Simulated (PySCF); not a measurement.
**CH6FNSi (SMILES NC(F)[SiH3]) at 6 levels**

Wanted: a comparison of 6 runs (HF/STO-3G, BHLYP/cc-pVDZ, M06-2X/cc-pVDZ, TPSS/cc-pVDZ, wB97X/cc-pVDZ, CCSD(T)/cc-pVDZ) of CH6FNSi. 

The calculation is run with PySCF 2.14.0.

3 further runs of the same task are left out: 3 set aside as unsound or not needed.

## (1) The structure to begin with

The species is CH6FNSi (10 atoms), meant as a singlet with charge 0. As SMILES, `NC(F)[SiH3]`. Geometry: relaxed at PBE0-D4/def2-TZVP. This is one conformer, not always the lowest.

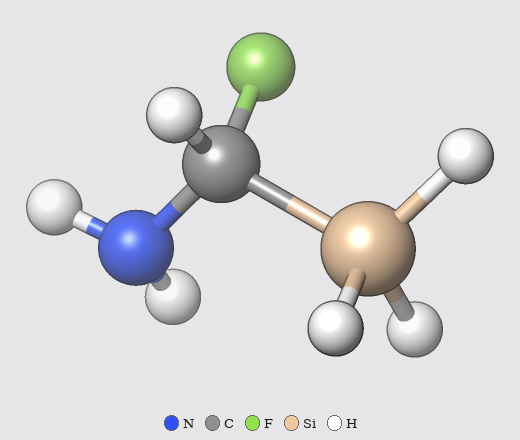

Viewed from a chosen angle; nitrogen blue, carbon grey, fluorine green, silicon light orange, hydrogen white.

## (2) The energy at HF/STO-3G (run 1)

File job.py:

```python
from pyscf import gto

mol = gto.M(
    atom='''
N   -0.709300   1.106200  -0.683700
C    0.455500   0.478500  -0.215300
F    1.309800   0.039200  -1.266300
Si   0.043500  -1.040200   0.858700
H   -1.314600   0.492200  -1.210300
H   -0.533600   1.953500  -1.206700
H    1.050900   1.206200   0.345400
H   -0.942300  -1.872100   0.117600
H   -0.551100  -0.588800   2.142400
H    1.274200  -1.825900   1.121100
''',
    spin=0,
    charge=0,
    verbose=3,
    max_memory=1860,
    basis='sto-3g',
)

myscf = mol.RHF()
myscf.conv_tol = 1e-10
myscf.kernel()
if not myscf.converged:
    myscf = myscf.newton().run(myscf.mo_coeff, myscf.mo_occ)

etot = myscf.e_tot
print('E(%s) = %.9f' % ('HF', etot))
```

Launch:

```sh
$ OMP_NUM_THREADS=1 python job.py
```

The program printed:

```text
converged SCF energy = -478.257114638936
E(HF) = -478.257114639
```

Run time: 1.1 s. Hardware: 1 thread of Intel Xeon at 2.70GHz, shared host; peak memory 0.12 GiB.

## (3) The energy at BHLYP/cc-pVDZ (run 2)

File input.py:

```python
from pyscf import gto, dft

mol = gto.M(
    atom='''
N       -0.709300       1.106200      -0.683700
C        0.455500       0.478500      -0.215300
F        1.309800       0.039200      -1.266300
Si       0.043500      -1.040200       0.858700
H       -1.314600       0.492200      -1.210300
H       -0.533600       1.953500      -1.206700
H        1.050900       1.206200       0.345400
H       -0.942300      -1.872100       0.117600
H       -0.551100      -0.588800       2.142400
H        1.274200      -1.825900       1.121100
''',
    verbose=4,
    basis='cc-pvdz',
    max_memory=1860,
)

mf = dft.RKS(mol, xc='bhandhlyp')
mf.grids.level = 5
mf.conv_tol = 1e-10
mf.kernel()
if not mf.converged:
    mf = mf.newton().run(mf.mo_coeff, mf.mo_occ)

e_final = mf.e_tot
print('E(%s) = %.9f' % ('BHLYP', e_final))
```

Launch:

```sh
$ OMP_NUM_THREADS=1 python input.py
```

The program printed:

```text
PySCF version 2.14.0

[... 78 lines left out ...]
converged SCF energy = -485.693343310784
E(BHLYP) = -485.693343311
```

Wall time 21 s (1 thread of Intel Xeon at 2.70GHz, shared host); peak memory 0.46 GiB.

## (4) The energy at M06-2X/cc-pVDZ (run 3)

File input.py:

```python
from pyscf import gto, dft

system = gto.Mole()
system.atom = [
    ('N', (-0.709300, 1.106200, -0.683700)),
    ('C', (0.455500, 0.478500, -0.215300)),
    ('F', (1.309800, 0.039200, -1.266300)),
    ('Si', (0.043500, -1.040200, 0.858700)),
    ('H', (-1.314600, 0.492200, -1.210300)),
    ('H', (-0.533600, 1.953500, -1.206700)),
    ('H', (1.050900, 1.206200, 0.345400)),
    ('H', (-0.942300, -1.872100, 0.117600)),
    ('H', (-0.551100, -0.588800, 2.142400)),
    ('H', (1.274200, -1.825900, 1.121100)),
]
system.basis = 'cc-pvdz'
system.max_memory = 1860
system.verbose = 4
system.build()

mf = dft.RKS(system)
mf.xc = 'm06-2x'
mf.conv_tol = 1e-10
mf.grids.level = 5
mf.kernel()
if not mf.converged:
    mf = mf.newton().run(mf.mo_coeff, mf.mo_occ)

e_final = mf.e_tot
print(f'total energy: {e_final:.8f} hartree')
```

Launch:

```sh
$ OMP_NUM_THREADS=1 python input.py
```

The program printed:

```text
PySCF version 2.14.0

[... 79 lines left out ...]
converged SCF energy = -485.684655803727
total energy: -485.68465580 hartree
```

Run time: 34 s. Hardware: 1 thread of Intel Xeon at 2.70GHz, shared host; peak memory 0.5 GiB.

Runs 4 to 5 aren't shown in full; the table further down has their settings and results.

## (5) A single-point energy at CCSD(T)/cc-pVDZ (run 6)

File job.py:

```python
from pyscf import gto, cc

system = gto.M(
    atom='''
N   -0.709300   1.106200  -0.683700
C    0.455500   0.478500  -0.215300
F    1.309800   0.039200  -1.266300
Si   0.043500  -1.040200   0.858700
H   -1.314600   0.492200  -1.210300
H   -0.533600   1.953500  -1.206700
H    1.050900   1.206200   0.345400
H   -0.942300  -1.872100   0.117600
H   -0.551100  -0.588800   2.142400
H    1.274200  -1.825900   1.121100
''',
    max_memory=1860,
    verbose=3,
    basis='cc-pvdz',
)

calc0 = system.RHF()
calc0.conv_tol = 1e-10
calc0.kernel()
if not calc0.converged:
    calc0 = calc0.newton().run(calc0.mo_coeff, calc0.mo_occ)

mycc = cc.CCSD(calc0, frozen=8)
mycc.kernel()
e_t = mycc.ccsd_t()
e_tot = mycc.e_tot + e_t
print('E = %.10f Eh' % e_tot)
```

Launch:

```sh
$ OMP_NUM_THREADS=1 python job.py
```

The program printed:

```text
converged SCF energy = -484.173558287166
E(CCSD) = -484.8207273170866  E_corr = -0.6471690299208729
CCSD(T) correction = -0.0155312855943873
E = -484.8362586027 Eh
```

Wall time 26 s (1 thread of Intel Xeon at 2.70GHz, shared host); peak memory 0.49 GiB.

## (6) The series

```csv
run,level,integration grid,frozen core orbitals,energy (Eh),dipole moment (D) of the reference,HOMO energy (eV),LUMO energy (eV),wall time
1,HF/STO-3G,–,–,-478.257115,0.38,-8.72,13.21,1.1 s
2,BHLYP/cc-pVDZ,5,–,-485.693343,1.31,-9.14,1.95,21 s
3,M06-2X/cc-pVDZ,5,–,-485.684656,1.27,-9.10,1.86,34 s
4,TPSS/cc-pVDZ,5,–,-485.840406,1.30,-6.18,0.51,35 s
5,wB97X/cc-pVDZ,5,–,-485.738764,1.29,-10.16,3.18,32 s
6,CCSD(T)/cc-pVDZ,–,8,-484.836259,1.36,-11.56,4.23,26 s
```

## (7) What came out

| quantity | value |
| --- | --- |
| run 6: total energy | -484.83626 Eh |
| run 6: dipole moment (Hartree–Fock density) | 1.36 D |
| run 6: HOMO energy (Hartree–Fock orbitals) | -11.56 eV |
| run 6: LUMO energy (Hartree–Fock orbitals) | 4.23 eV |
| run 6: HOMO–LUMO gap (Hartree–Fock orbitals) | 15.79 eV |
| run 6: correlation energy (8 core orbitals frozen) | -662.7 mEh |
| run 6: (T) correction | -15.53 mEh |
| run 6: T1 diagnostic | 0.012 |

**Reading.** Over runs 1, 2, 3, 4, 5 the dipole moment (its size) runs from 0.38 D (HF/STO-3G) to 1.31 D (BHLYP/cc-pVDZ). The two ends differ in method and basis. Over runs 1, 2, 3, 4, 5 the HOMO–LUMO gap runs from 6.69 eV (TPSS/cc-pVDZ) to 21.92 eV (HF/STO-3G). Totals of different functionals can't be ranked against each other. In run 1 the basis is minimal, so the values are rough. All runs together took 2.5 min, the longest 35 s.
